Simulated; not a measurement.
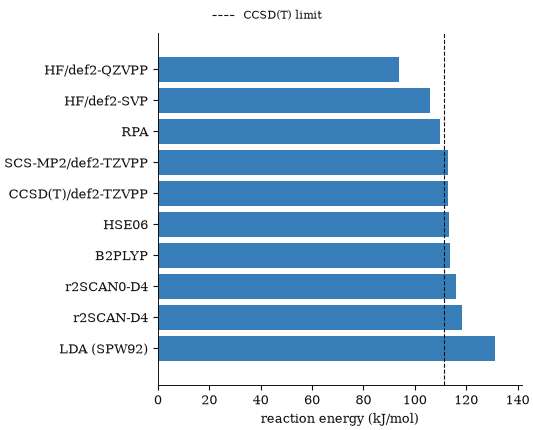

Electronic reaction energy of C₂H₅BBrN (NB1CC1Br) + H₂ ([H][H]) → C₂H₄BBr (BrC1BC1) + NH₃ (N) (SMILES in brackets) at several levels (functionals in def2-TZVPP unless a basis is named), isolated molecules at PBE0-D4 triple-zeta geometries, minima by their frequencies, no zero-point or thermal terms. The line is frozen-core CCSD(T) at the basis limit (MP2 extrapolated from triple and quadruple zeta, plus CCSD(T) less MP2 in a smaller set). RPA and B2PLYP hold a correlation term that converges slowly with the basis, so part of the distance to the limit is basis error. No dispersion term is added to HSE06 and B2PLYP. The distance of HF/def2-SVP, SCS-MP2/def2-TZVPP and CCSD(T)/def2-TZVPP to the limit includes basis error.

Q: What do zero-point energy and temperature add?

A: Zero-point change 10.3 kJ/mol; at 298.15 K and 1 bar the CCSD(T) limit plus thermal terms gives an enthalpy of reaction of 120.5 and a free energy of 108.7 kJ/mol (harmonic PBE0-D4 modes, ideal gas).

Q: Give the values.

A:
| level | kJ/mol | less CCSD(T) limit |
| --- | --- | --- |
| HF/def2-QZVPP | 93.7 | −17.7 |
| HF/def2-SVP | 106.1 | −5.3 |
| RPA | 110.0 | −1.4 |
| SCS-MP2/def2-TZVPP | 112.9 | 1.5 |
| CCSD(T)/def2-TZVPP | 113.1 | 1.8 |
| HSE06 | 113.3 | 1.9 |
| B2PLYP | 113.8 | 2.5 |
| r2SCAN0-D4 | 116.0 | 4.6 |
| r2SCAN-D4 | 118.3 | 6.9 |
| LDA (SPW92) | 131.1 | 19.8 |
| CCSD(T) limit | 111.4 | 0.0 |

Caveats: no scalar relativity up to krypton; outer-core shells are correlated without core-valence functions, which makes the correlated values less sure.
